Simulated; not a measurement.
**2H-WOS bilayer (AA) in a perpendicular field**

Wanted: the out-of-plane response of the 2H-WOS bilayer (AA). A positive field points along +c.

Method: plane-wave DFT, r2SCAN-D4, built-in PAW, in the first sound run; inputs show where later runs differ.

**1. Starting point**

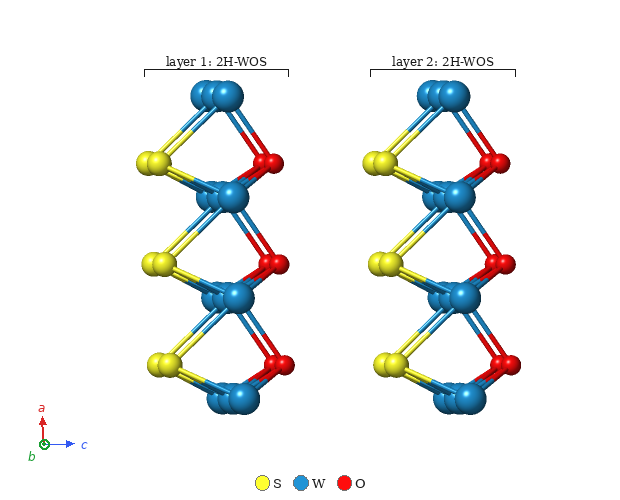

Start, viewed from the side, with the c axis across the page; sulfur yellow, tungsten blue, oxygen red. 3×2×1 cells are drawn. Bonds to atoms that aren't drawn are left out. Some periodic images of atoms are drawn too.

The cell holds 6 atoms: 2 S, 2 W and 2 O. Its edges and angles: a = 3.053 Å, b = 3.053 Å, c = 48.994 Å, α = 90.0°, β = 90.0°, γ = 120.0°. Regions: layer 1: 2H-WOS, 3 atoms (1 S, 1 W and 1 O); layer 2: 2H-WOS, 3 atoms (1 S, 1 W and 1 O). Vacuum lies along c.

**2. Relaxation**

The starting cell is a guess, so the in-plane lattice and the atoms are relaxed first, with the slab cut off from its images along the normal.

input.yaml reads:

```yaml
crystal:
  lattice:
    - [3.052956, 0.0, 0.0]
    - [-1.526478, 2.6439374526, 0.0]
    - [0.0, 0.0, 48.9944077149]
  atoms:
    - { symbol: S, position: [0.3333333333, 0.6666666667, 0.4082098536] }
    - { symbol: W, position: [0.0, 0.0, 0.4451970072] }
    - { symbol: O, position: [0.3333333333, 0.6666666667, 0.4698945233] }
    - { symbol: S, position: [0.3333333333, 0.6666666667, 0.5301054767] }
    - { symbol: W, position: [0.0, 0.0, 0.5670926303] }
    - { symbol: O, position: [0.3333333333, 0.6666666667, 0.5917901464] }
  periodic: [true, true, false]
kpoints:
  mp_grid: { grid: [12, 12, 1] }
hamiltonian:
  xc: r2scan
  dispersion: d4
scf:
  occupations: { method: fermi_dirac, width: 0.05 }
  convergence: { dr2_threshold: 1.0e-09 }
relax:
  f_tol: 0.004
  max_steps: 90
  cell: {}
output:
  write_potential: true
  write_density: true
  volumetric_format: npy
```

Started as:

```bash
$ dft run input.yaml --threads 4 --pin off --max-ram 6144MiB --backend cpu --events-out ev --progress --plain --runs-dir out
```

Numbers of over 12 decimals in the logs are rounded to 6 here.

The log of the run:

```text
Warning: relax.cell: scf.convergence.dr2_threshold = 1e-9 eV is looser than the 1.6630286787e-10 eV advised for a relaxation that steers and ends on the stress (1e-10 eV for each atom of the cell: 6, times the square of relax.cell.stress_2d_tol = 0.05 N/m over 19.0 Å (the atoms' height at the walk's start and 5 Å past either face), 2.632e-2 GPa, over a crystal's default 0.05). What an SCF threshold leaves in a stress goes as its square root, and in the free energy as the threshold itself, and one threshold admits the most on a small cell: [figures from the program's tests cut] Set scf.convergence.dr2_threshold to 1.6630286787e-10 eV or tighter. [rest of the remark cut]
Engine: dft, x86_64-unknown-linux-gnu
Pseudopotentials: kind: paw
Pseudopotential: S, paw, valence charge 6, recommended cutoff 500 eV (meta_gga), S.paw
Pseudopotential: W, paw, valence charge 14, recommended cutoff 500 eV (meta_gga), W.paw
Pseudopotential: O, paw, valence charge 6, recommended cutoff 500 eV (meta_gga), O.paw
Functional definition: r2SCAN
  parameter k0 = 0.174
  parameter k1 = 0.065
  parameter a1 = 4.9479
  exchange = r2scan_x(k0 = k0, k1 = k1, a1 = a1)
  correlation = r2scan_c
Crystal: 6 atoms, lattice volume = 395.474 Å³
Basis set: ecut = 500 eV, 10187 PW (Γ), exchange–correlation on 96×96×1440 points (64 copies of the dense FFT grid, shifted against one another)
Bands: 32, of which v1, the nominal top of the filled ones, is band 26 counted from 1 (25 counted from 0)
Symmetry: 6 space group operations
Space group: P3m1 (ITA 156), of the structure as read, at distance tolerance 7.3e-5 Å
k-points: 19 of 144 (time reversal used)
Non-local potential: S, projectors of the file, l = 0: 2, l = 1: 2, l = 2: 2
Non-local potential: W, projectors of the file, l = 0: 3, l = 1: 2, l = 2: 2, l = 3: 1
Non-local potential: O, projectors of the file, l = 0: 2, l = 1: 2, l = 2: 1
PAW form: soft (Blöchl's): semilocal exchange-correlation on the pseudo side does not see the compensation charge
PAW frozen core: S, regenerated for the run's functional (the file was generated under x = pbe(κ = 0.804, μ = 0.219515), c = pbe(β = 0.066725))
PAW frozen core: W, regenerated for the run's functional (the file was generated under x = pbe(κ = 0.804, μ = 0.219515), c = pbe(β = 0.066725))
PAW frozen core: O, regenerated for the run's functional (the file was generated under x = pbe(κ = 0.804, μ = 0.219515), c = pbe(β = 0.066725))
PAW one-centre angular grid: S, 302 points (default); XC on 160 Gauss nodes
PAW one-centre angular grid: W, 590 points (default); XC on 160 Gauss nodes
PAW one-centre angular grid: O, 302 points (default); XC on 160 Gauss nodes
Initial density: superposition of atomic densities (neutral atoms: chi_scale 0, normalization atom), corrected by the library's trained network
Initial wavefunctions: pseudopotential atomic-orbital guess
Functional: x = r2scan, c = r2scan; τ floored in thin density (d = 2e-4 eV/Å³)
SCF iter   1: F=—  HF=-23745.752098 eV  |F-HF|=—  |Δ(HF+E_count)|=         —  Δρ=5.53e-3  dr2=7.90e-1  dr2_τ=2.13e-1  ethr=1.77e-3  ⟨swp⟩=13.4  Hψ=4491  notcnv=0
preconditioner: auto → Resta (q_TF=auto, 1.946 Å⁻¹)  ε∞=2.4  [insulator: Δε(μ)=0.970 eV  Ē_g=9.493 eV  σ=0.050 eV  W_gap=1.00  n_scr=30 (ndim 8)  ℏωp=11.2 eV  f_vac=0.749  D(μ)=0.00/eV (n_scr^D=0)  ε∞_Penn≈2.4  vacuum switching on, ρ_ref=6.5e-3 e/Å³]
SCF iter   2: F=—  HF=-23745.989622 eV  |F-HF|=—  |Δ(HF+E_count)|=   2.38e-1  Δρ=1.04e-2  dr2=5.44e0  dr2_τ=5.43e-2  ethr=1.52e-3  ⟨swp⟩=4.5  Hψ=1303  notcnv=0  defer=8  recentre
preconditioner: auto → LDOS  [metal: Δε(μ)=0.068 eV  Ē_g=9.250 eV  σ=0.050 eV  W_gap=0.32  n_scr=30 (ndim 8)  ℏωp=11.2 eV  f_vac=0.749  D(μ)=2.77/eV (n_scr^D=16)  β→1.0]
SCF iter   3: F=—  HF=-23745.858666 eV  |F-HF|=—  |Δ(HF+E_count)|=   1.31e-1  Δρ=4.00e-3  dr2=4.70e-1  dr2_τ=1.92e-3  ethr=1.52e-3  ⟨swp⟩=3.8  Hψ=1180  notcnv=0  defer=1
SCF iter   4: F=—  HF=-23745.819693 eV  |F-HF|=—  |Δ(HF+E_count)|=   3.90e-2  Δρ=2.92e-3  dr2=2.35e-1  dr2_τ=3.46e-3  ethr=9.04e-4  ⟨swp⟩=2.7  Hψ=979  notcnv=0  defer=5
SCF iter   5: F=—  HF=-23745.802851 eV  |F-HF|=—  |Δ(HF+E_count)|=   1.68e-2  Δρ=1.98e-3  dr2=1.02e-1  dr2_τ=2.74e-3  ethr=4.52e-4  ⟨swp⟩=4.9  Hψ=1673  notcnv=0  defer=5
SCF iter   6: F=—  HF=-23745.795352 eV  |F-HF|=—  |Δ(HF+E_count)|=   7.50e-3  Δρ=7.95e-4  dr2=4.37e-3  dr2_τ=1.24e-4  ethr=1.97e-4  ⟨swp⟩=2.7  Hψ=942  notcnv=0  defer=7
SCF iter   7: F=—  HF=-23745.796757 eV  |F-HF|=—  |Δ(HF+E_count)|=   1.41e-3  Δρ=4.68e-4  dr2=1.20e-2  dr2_τ=7.54e-5  ethr=8.40e-6  ⟨swp⟩=3.2  Hψ=1434  notcnv=0  defer=6
SCF iter   8: F=—  HF=-23745.798495 eV  |F-HF|=—  |Δ(HF+E_count)|=   1.74e-3  Δρ=8.37e-4  dr2=8.94e-2  dr2_τ=3.24e-4  ethr=8.40e-6  ⟨swp⟩=2.9  Hψ=1073  notcnv=0  defer=6  recentre
SCF iter   9: F=—  HF=-23745.795588 eV  |F-HF|=—  |Δ(HF+E_count)|=   2.91e-3  Δρ=1.33e-4  dr2=1.44e-4  dr2_τ=6.10e-6  ethr=8.40e-6  ⟨swp⟩=2.4  Hψ=976  notcnv=0  defer=6
SCF iter  10: F=—  HF=-23745.795606 eV  |F-HF|=—  |Δ(HF+E_count)|=   1.76e-5  Δρ=4.61e-5  dr2=3.10e-5  dr2_τ=8.60e-7  ethr=2.77e-7  ⟨swp⟩=3.2  Hψ=1278  notcnv=0  defer=6
SCF iter  11: F=—  HF=-23745.795604 eV  |F-HF|=—  |Δ(HF+E_count)|=   2.20e-6  Δρ=2.91e-5  dr2=5.91e-5  dr2_τ=3.09e-7  ethr=5.97e-8  ⟨swp⟩=3.1  Hψ=1158  notcnv=0  defer=6
SCF iter  12: F=—  HF=-23745.795605 eV  |F-HF|=—  |Δ(HF+E_count)|=   1.74e-6  Δρ=1.19e-5  dr2=9.02e-6  dr2_τ=2.20e-8  ethr=5.97e-8  ⟨swp⟩=1.5  Hψ=730  notcnv=0  defer=6
SCF iter  13: F=—  HF=-23745.795599 eV  |F-HF|=—  |Δ(HF+E_count)|=   6.61e-6  Δρ=4.67e-6  dr2=1.02e-6  dr2_τ=4.64e-9  ethr=1.73e-8  ⟨swp⟩=2.0  Hψ=773  notcnv=0  defer=6
SCF iter  14: F=—  HF=-23745.795475 eV  |F-HF|=—  |Δ(HF+E_count)|=   1.23e-4  Δρ=2.40e-6  dr2=4.76e-8  dr2_τ=3.22e-9  ethr=1.97e-9  ⟨swp⟩=3.0  Hψ=1170  notcnv=0  defer=6
SCF iter  15: F=—  HF=-23745.795475 eV  |F-HF|=—  |Δ(HF+E_count)|=   8.99e-9  Δρ=1.31e-6  dr2=1.31e-7  dr2_τ=4.89e-10  ethr=9.15e-11  ⟨swp⟩=3.4  Hψ=1351  notcnv=0  defer=6
SCF iter  16: F=-23745.795475 eV  HF=-23745.795475 eV  |F-HF|=1.01e-9  |Δ(HF+E_count)|=   5.95e-9  Δρ=4.39e-7  dr2=7.01e-10  dr2_τ=1.03e-10  ethr=1.92e-12  ⟨swp⟩=13.8  Hψ=6644  notcnv=0
SCF 1 converged in 16 iterations: F = -23745.795475 eV  dr2 = 7.01e-10
  greatest PAW one-centre occupation: 0.999 electrons in one spin orbital (limit 2), on the W atom at site 4 (counted from 0), in its partial waves of l = 0
[...]
SCF iter  11: F=—  HF=-23746.890750 eV  |F-HF|=—  |Δ(HF+E_count)|=   1.31e-4  Δρ=3.44e-6  dr2=6.01e-8  dr2_τ=9.04e-9  ethr=1.59e-9  ⟨swp⟩=4.3  Hψ=1324  notcnv=0  defer=8
SCF iter  12: F=—  HF=-23746.890751 eV  |F-HF|=—  |Δ(HF+E_count)|=   1.99e-7  Δρ=1.18e-6  dr2=3.07e-9  dr2_τ=5.31e-10  ethr=1.16e-10  ⟨swp⟩=3.5  Hψ=1461  notcnv=0  defer=7
SCF iter  13: F=-23746.890751 eV  HF=-23746.890751 eV  |F-HF|=1.40e-9  |Δ(HF+E_count)|=   2.64e-9  Δρ=4.24e-7  dr2=3.61e-10  dr2_τ=7.40e-11  ethr=1.92e-12  ⟨swp⟩=15.1  Hψ=6075  notcnv=0
SCF 3 converged in 13 iterations: F = -23746.890751 eV  dr2 = 3.61e-10
relax step   3: F+E_penalty+E_count = -23746.89075059 eV  Δ(F+E_penalty+E_count) = -7.628e-2 eV  max|allowed force component| = 3.269e-1 eV/Å  Δτ_max = 0.1945 Å  P = +1.439 N/m  Ω = 374.626 Å³  energy of the carried Pulay correction = +2.090e-3 eV  fix = [c, alpha, beta]  reactions: c +0.000 N/m  (13 SCF iters, accepted)
[...]
relax step   4: F+E_penalty+E_count = -23746.90600198 eV  Δ(F+E_penalty+E_count) = -1.525e-2 eV  max|allowed force component| = 6.497e-2 eV/Å  Δτ_max = 0.0814 Å  P = -0.315 N/m  Ω = 378.739 Å³  energy of the carried Pulay correction = +1.669e-3 eV  fix = [c, alpha, beta]  reactions: c -0.000 N/m  (14 SCF iters, accepted)
[...]
relax step   5: F+E_penalty+E_count = -23746.90620989 eV  Δ(F+E_penalty+E_count) = -2.079e-4 eV  max|allowed force component| = 1.123e-2 eV/Å  Δτ_max = 0.0104 Å  P = +0.121 N/m  Ω = 378.239 Å³  energy of the carried Pulay correction = +1.720e-3 eV  fix = [c, alpha, beta]  reactions: c +0.000 N/m  (9 SCF iters, accepted)
[...]
relax step   6: F+E_penalty+E_count = -23746.90621661 eV  Δ(F+E_penalty+E_count) = -6.729e-6 eV  max|allowed force component| = 6.205e-3 eV/Å  Δτ_max = 0.0030 Å  P = -0.026 N/m  Ω = 378.389 Å³  energy of the carried Pulay correction = +1.705e-3 eV  fix = [c, alpha, beta]  reactions: c -0.000 N/m  (8 SCF iters, accepted)
[...]
relax step   7: F+E_penalty+E_count = -23746.90622345 eV  Δ(F+E_penalty+E_count) = -6.838e-6 eV  max|allowed force component| = 1.950e-3 eV/Å  Δτ_max = 0.0032 Å  P = +0.006 N/m  Ω = 378.365 Å³  energy of the carried Pulay correction = +1.707e-3 eV  fix = [c, alpha, beta]  reactions: c +0.000 N/m  (10 SCF iters, accepted)
Initial wavefunctions: pseudopotential atomic-orbital guess (no wavefunctions were taken with the density)
iter 1 solved again at ethr=3.05e-7 eV; its pass at ethr=3.10e-3 eV (dr2=1.59e-4 eV) is discarded
SCF iter   1: F=—  HF=-23746.904604 eV  |F-HF|=—  |Δ(HF+E_count)|=         —  Δρ=6.35e-5  dr2=1.54e-6  dr2_τ=1.40e-5  ethr=3.05e-7  ⟨swp⟩=7.4  Hψ=8320  notcnv=0
SCF iter   2: F=—  HF=-23746.904476 eV  |F-HF|=—  |Δ(HF+E_count)|=   1.28e-4  Δρ=4.88e-6  dr2=8.89e-8  dr2_τ=8.56e-9  ethr=2.96e-9  ⟨swp⟩=4.2  Hψ=1725  notcnv=0
SCF iter   3: F=—  HF=-23746.904476 eV  |F-HF|=—  |Δ(HF+E_count)|=   7.39e-8  Δρ=6.79e-6  dr2=6.28e-7  dr2_τ=1.96e-8  ethr=1.71e-10  ⟨swp⟩=4.7  Hψ=1746  notcnv=0
SCF iter   4: F=—  HF=-23746.904476 eV  |F-HF|=—  |Δ(HF+E_count)|=   7.72e-8  Δρ=2.13e-6  dr2=8.19e-8  dr2_τ=2.16e-9  ethr=1.71e-10  ⟨swp⟩=4.1  Hψ=1329  notcnv=0
SCF iter   5: F=—  HF=-23746.904476 eV  |F-HF|=—  |Δ(HF+E_count)|=   9.01e-9  Δρ=5.39e-7  dr2=1.71e-9  dr2_τ=2.57e-10  ethr=1.58e-10  ⟨swp⟩=2.9  Hψ=908  notcnv=0
SCF iter   6: F=-23746.904476 eV  HF=-23746.904476 eV  |F-HF|=5.13e-10  |Δ(HF+E_count)|=  5.06e-10  Δρ=1.81e-7  dr2=1.43e-10  dr2_τ=3.52e-11  ethr=1.92e-12  ⟨swp⟩=19.3  Hψ=6627  notcnv=0
SCF 8 converged in 6 iterations: F = -23746.904476 eV  dr2 = 1.43e-10
relax step   8: F+E_penalty+E_count = -23746.90447580 eV  Δ(F+E_penalty+E_count) = +1.748e-3 eV  max|allowed force component| = 1.973e-3 eV/Å  Δτ_max = 0.0000 Å  P = +0.010 N/m  Ω = 378.365 Å³  fix = [c, alpha, beta]  reactions: c +0.000 N/m  stress off target by 9.90e-3 N/m on what of the cell is left free  SCF on the basis re-selected at this cell (its energy is not comparable with the rows above)  (6 SCF iters)
basis re-selected at this cell: Δ(F+E_penalty+E_count) = +1.748e-3 eV, ΔP = +0.004 N/m vs the last step (what re-selecting the basis moved, of the pressure what is left beyond the Pulay correction that the steps carried, after the strain that the cell walked since its last selection, with what the two solves' SCF thresholds leave and, on support functions, any second-order correction that the steps lacked; it is no m [...]
WARN: The output density's exchange-correlation potential varies sharply where the density is thin. Do not read a vacuum level from v_tot or v_xc, or from such a field of the output density. On a cell that repeats whose density bears no net charge and no dipole along the vacuum's axis use v_es (v_loc + v_h of the components); under efield.dipole_correction with no amplitude use v_es + v_field, which holds any externa [...]
SCF converged after 6 iterations
Free energy (F): -23746.904476 eV
Harris-Foulkes:  -23746.904476 eV  (|F-HF|=5.13e-10)
Internal energy: -23746.903207 eV  (E = F + TS)
E sigma→0 (E₀):  -23746.903841 eV
Entropy (-TS):   -0.001269 eV (-0.212 meV/atom)
Fermi energy:    -4.947979 eV
--- Per-component energies (eV) ---
  E_band       = -1359.686628
  E_kinetic    = 1471.818277
  E_local      = -273962.377810  (includes V_loc(G=0)·N_el)
  E_nonlocal   = 152.285038
  E_hartree    = 136100.120661
  E_xc         = -829.572552
  E_vxc        = -922.022494  (∫ρ·V_xc dr)
  E_paw        = -18724.177933  (= ΣΔE_a)
  E_vpaw       = -349.187831  (= ΣTr[D̂ρ^β])
  E_aug_tail   = 0.001957  (compensation charges beyond the density's cutoff)
  E_vtau       = 49.556129  (kinetic-family band-sum trace: ∫τ·v_τ [+ j·A + Jᵃ·Aᵃ] dr)
  E_ewald      = 132047.055174
  E_disp       = -0.596706  (pairwise vdW)
  E_core_change = -1.459313  (= ΣΔE_core)
  E_smearing   = -0.001269  (= −TS)
  E_closure    = -0.000000  (closes the sum)
  Σ components = -23746.904476   (vs F -23746.904476, Δ=0.00e0)
--- Forces (eV/Å), atoms counted from 1 ---
  atom   1  S      0.00000000     0.00000000    -0.00131783
  atom   2  W      0.00000000    -0.00000000     0.00194533
  atom   3  O      0.00000000    -0.00000000    -0.00010999
  atom   4  S      0.00000000     0.00000000    -0.00195419
  atom   5  W     -0.00000000    -0.00000000     0.00190758
  atom   6  O      0.00000000    -0.00000000    -0.00035917
  max |Σ_I F_I| component: 1.12e-4 eV/Å
--- 2D stress c σ (N/m, compression-positive) ---
        0.009900      -0.000000       0.000000
        0.000000       0.009900       0.000000
        0.000000       0.000000       0.000000
  P = ½ c Tr σ = 0.0099 N/m
--- Band table (eV; the first three rows and the last of 19) ---
  k-point 0: bands = [... 22 lower, -7.4149, -7.4149, -6.5282, -5.0154, -3.9469, -3.9469, -3.3915, -3.3915, ... 2 higher]
  k-point 1: bands = [... 22 lower, -7.6664, -7.5288, -6.6625, -5.1659, -4.0526, -3.9549, -3.5603, -3.2264, ... 2 higher]
  k-point 2: bands = [... 22 lower, -7.9906, -7.7415, -7.1372, -5.6507, -4.2564, -4.0121, -3.6197, -2.7628, ... 2 higher]
  k-point 18: bands = [... 22 lower, -9.4995, -8.4363, -7.5546, -6.0573, -4.8545, -3.3528, -3.1338, -2.1982, ... 2 higher]
  the weakly bound empty levels are not read free of the cell's end (no_gap_told)
--- Relaxed structure (7 steps of the walk, 7 accepted, 1 SCFs on fresh bases) ---
  F+E_penalty+E_count = -23746.90447580 eV   max|allowed force component| = 1.973e-3 eV/Å   (the final SCF, on the basis selected at the relaxed cell)
  cell:  # Å, volume = 378.3646 Å³
    - [2.986185, 0, 0]
    - [-1.493092, 2.586112, 0]
    - [0, 0, 48.9944077149]
  atoms:
    - { symbol: S, position: [0.333333, 0.666667, 0.409553] }
    - { symbol: W, position: [-8.567943643019963e-19, -3.872102288385294e-17, 0.442698] }
    - { symbol: O, position: [0.333333, 0.666667, 0.466273] }
    - { symbol: S, position: [0.333333, 0.666667, 0.534632] }
    - { symbol: W, position: [2.3668544780077327e-19, -3.65340632596474e-17, 0.567783] }
    - { symbol: O, position: [0.333333, 0.666667, 0.591351] }
```

Elapsed: 1.8 min, on 4 threads of Intel Xeon Platinum 8375C at 2.90GHz (Ice Lake), shared host; peak memory 1.5 GiB; 6.9 min of CPU time.

Step by step:

| step | energy less that of the first step (eV) | largest force component (eV/Å) | volume (Å³) |
| --- | --- | --- | --- |
| 1 | 0.0000 | 3.7019 | 395.47 |
| 2 | -1.0190 | 1.2545 | 387.30 |
| 3 | -1.0953 | 0.3269 | 374.63 |
| 4 | -1.1105 | 0.0650 | 378.74 |
| 5 | -1.1107 | 0.0112 | 378.24 |
| 6 | -1.1107 | 0.0062 | 378.39 |
| 7 | -1.1107 | 0.0019 | 378.36 |
| 8* | -1.1090 | 0.0020 | 378.36 |

Relaxation steps marked * repeat the geometry before them on a plane-wave basis chosen anew for their cell, so energy and pressure can jump there.

Forces are held to the 6 operations that the run works with; a distortion that breaks them can't arise in this run.

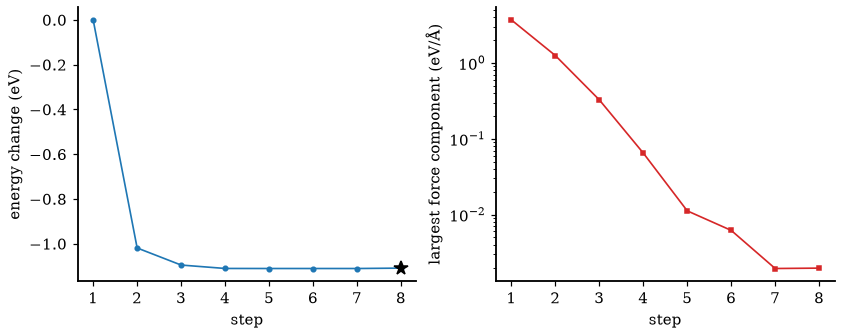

Energy and largest force along the relaxation. Stars mark steps on a basis chosen anew.

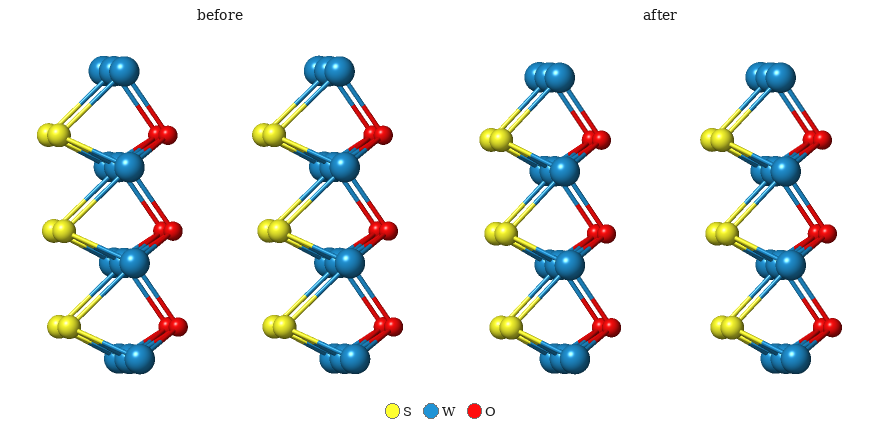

Before and after, at one scale. Bonds to atoms that aren't drawn are left out.

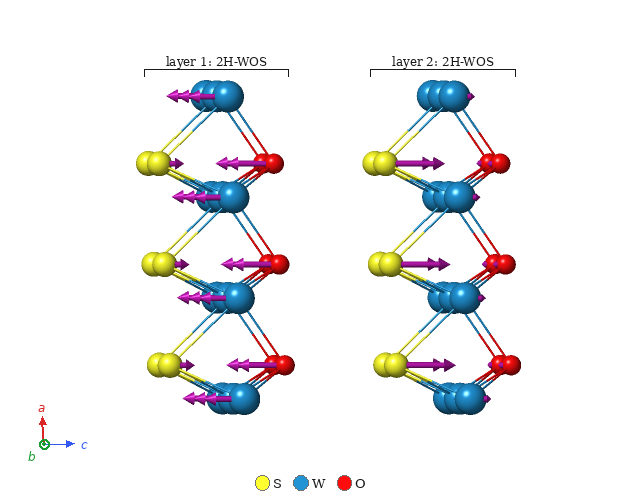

Displacements in the relaxation, exaggerated, measured against the changing cell; the longest in the cell stands for 0.22 Å. Bonds to atoms that aren't drawn are left out. 3×2×1 cells are drawn. Some periodic images of atoms are drawn too.

| cell as run | before | after | change |
| --- | --- | --- | --- |
| a (Å) | 3.053 | 2.986 | -2.2 % |
| b (Å) | 3.053 | 2.986 | -2.2 % |

The atoms that moved most (Å, along periodic axes as changes of fractional coordinates times the final cell, across vacuum about the mean position):

| atom | dx | dy | dz | length |
| --- | --- | --- | --- | --- |
| S4 | 0.000 | 0.000 | 0.222 | 0.222 |
| O3 | 0.000 | 0.000 | -0.177 | 0.177 |
| W2 | 0.000 | 0.000 | -0.122 | 0.122 |
| S1 | 0.000 | 0.000 | 0.066 | 0.066 |
| W5 | 0.000 | 0.000 | 0.034 | 0.034 |
| O6 | 0.000 | 0.000 | -0.021 | 0.021 |

Final coordinates:

```xyz
6
Lattice="2.9862 0.0000 0.0000 -1.4931 2.5861 0.0000 0.0000 0.0000 48.9944" Properties=species:S:1:pos:R:3
S     0.0000    1.7241   20.0658
W     0.0000    0.0000   21.6897
O     0.0000    1.7241   22.8447
S     0.0000    1.7241   26.1940
W     0.0000    0.0000   27.8182
O     0.0000    1.7241   28.9729
```

This step gave:

- energy at zero smearing: -23746.9038 eV

The lattice constant a goes from 3.053 to 2.986 Å.

(Continued in part 2 of 3.)

[Logs are printed without paths, hosts, clocks, repeated set-up lines and the standing remarks that a program may print on its own settings, such as how far it seeks lower states.]

[Hosts, paths, dates, database ids (printed as entryN), source tags and the programs' standing remarks are cut or masked in the printed files.]

[Maps of the electrostatic potential energy from the program leave out the sawtooth potential of an applied field or a dipole correction, so their vacuum need not be flat; planar profiles and work functions include it.]
